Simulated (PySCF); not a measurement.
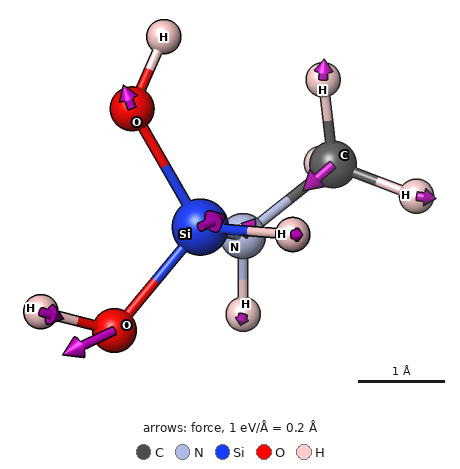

Starting geometry of CH$_{7}$NO$_{2}$Si with the computed forces as purple arrows. A ball-and-stick model, seen from a free direction.

The start comes from GFN2-xTB. Its atoms were then displaced at random by about 0.01 Å.

Theory: PBE0-D3(BJ)/def2-SVP geometry optimisation, gas phase (PySCF). 

What follows when this structure is relaxed?

It isn't relaxed: the largest force vector, on an O atom, is 3.66 eV/Å. The final displacements have little in common with the starting forces (cosine between the two patterns −0.08). Over 27 geometry steps the energy falls by 8.86 kcal/mol. An H atom moves most after the best rigid fit: 1.48 Å. By element the largest moves are H 1.48 Å, O 0.63 Å, C 0.37 Å, N 0.34 Å, Si 0.25 Å. Among the contacts that change: O–Si 1.589 → 1.657 Å, O–Si 1.624 → 1.666 Å, C–H 1.065 → 1.101 Å, C–N 1.475 → 1.441 Å. Among the angles between lasting bonds that change: N–Si–H 114.6° → 105.2°, N–Si–O 104.5° → 111.4°, O–Si–O 108.8° → 102.6°. Among other motions, groups turn about N–Si by about 70°, C–N by about 20°.

The PBE0-D3(BJ)/def2-SVP geometry optimisation behind this (12 atoms in its input) needed 1.9 min (wall time) on one thread of Arm Neoverse V1, with a peak memory of 0.46 GiB. The host was shared with other jobs, which can slow a run.
